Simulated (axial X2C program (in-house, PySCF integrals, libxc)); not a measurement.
# Relativistic diatomic calculation, with input and output: PdMg

System: PdMg. The reference is closed-shell PdMg; the roots are vertical excitation energies. The distance is the PBE0 minimum at charge 0.
Method: EOM-EE-CCSD, two-component X2C with atomic mean-field Coulomb and Gaunt terms, Pd dyall-acv3z, Mg dyall-acv3z (cores contracted) (axial X2C program (in-house, PySCF integrals, libxc)).

**The input**
```
{"zs": [46, 12], "q": 0, "bas": ["dyall-acv3z", "dyall-acv3z"], "r0": 2.59, "eom": "ee", "thr": -2.0, "nmax": 88}
```

The line is the task of a batch: nuclear charges, charge, bases, a first guess of the distance and further settings. This report covers the levels named above. The log is that of the reference distance 2.347 Å.

Launched within a batch (the task file carries these settings):
```bash
python <driver script> task.json out
```

**The program's output**
```
two-component X2C + atomic mean field  HF
basis functions 259  fitting functions 1090  grid points 5079
iter        total energy     max residual
   1      -5240.604776471     4.74e-01
   2      -5240.632475781     7.87e-03
   3      -5240.633962467     4.04e-02
   4      -5240.634861816     1.16e-02
   5      -5240.634921046     3.66e-04
   6      -5240.634929345     1.04e-03
   7      -5240.634930639     2.83e-04
   8      -5240.634930936     6.42e-05
   9      -5240.634930985     6.44e-05
  10      -5240.634930995     1.11e-05
  11      -5240.634930997     4.96e-06
  12      -5240.634930997     2.99e-06
  13      -5240.634930997     3.42e-07
converged
one-electron -7484.93439414  Coulomb 2281.42169244  exact exchange -158.94123627  xc functional 0.00000000  nuclear repulsion 124.45923325  atomic mean-field constant -2.64022628
correlated 12  virtual 384  natural virtual 88  E(MP2) -0.441534765  MP2 remainder -0.072252324
iter   CCSD correlation   residual
   1     -0.330474151   2.00e-01
   2     -0.343058128   1.00e-01
   3     -0.346644937   4.37e-02
   4     -0.346602110   2.03e-02
   5     -0.346808123   9.75e-03
   6     -0.346991886   4.64e-03
   7     -0.347012844   1.96e-03
   8     -0.346992874   8.40e-04
   9     -0.347013968   4.99e-04
  10     -0.347008001   2.96e-04
  11     -0.347010144   1.76e-04
  12     -0.347010138   9.96e-05
  13     -0.347009559   5.81e-05
  14     -0.347009485   3.07e-05
  15     -0.347009302   1.57e-05
  16     -0.347009171   8.36e-06
  17     -0.347009129   4.59e-06
  18     -0.347009111   2.95e-06
(T) -0.013690979660748392  T1 0.0464  D1 0.0950  max T2 0.043
EOM-EE-CCSD roots
2*Omega      energy/Eh   energy/eV  one-particle weight
    0       0.05641549      1.5351      0.952
    0       0.08794936      2.3932      0.902
    0       0.09276504      2.5243      0.903
    0       0.10036800      2.7312      0.914
    0       0.10227356      2.7830      0.961
    2       0.05647101      1.5367      0.952
    2       0.08079359      2.1985      0.901
    2       0.09278710      2.5249      0.902
    2       0.09999839      2.7211      0.891
    4       0.07475167      2.0341      0.900
    4       0.08382877      2.2811      0.893
    4       0.09539111      2.5957      0.894
    6       0.07192380      1.9571      0.902
```

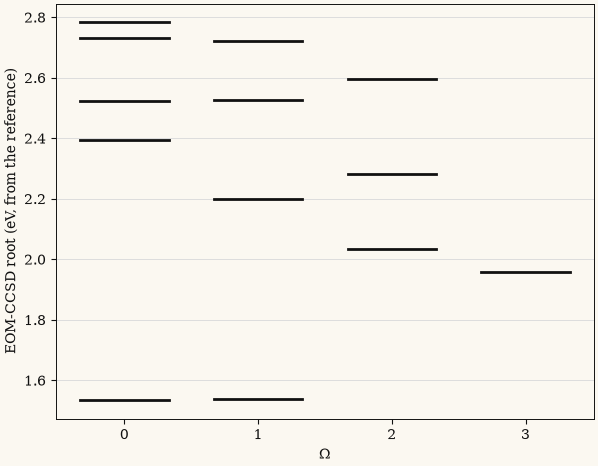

*EOM-CCSD roots by Ω at 2.35 Å.*

The lowest has Ω = 0 and lies at 1.535 eV, with one-particle weight 0.95.

**Key numbers**

- outcome: converged
- HF energy of the reference PdMg: −5240.63493 hartree
- MP2 energy of the reference PdMg: −5241.07647 hartree
- CCSD energy of the reference PdMg (with the MP2 share of the virtual spinors left out of the coupled-cluster step): −5241.05419 hartree
- CCSD(T) energy of the reference PdMg: −5241.06788 hartree
- T1 diagnostic (spinor form; for a closed shell √2 times the usual value): 0.046
- hardware: 1 thread of Arm Neoverse V2, 24 GiB of memory available, shared host
- wall time: 42 s
- peak memory: 0.79 GiB
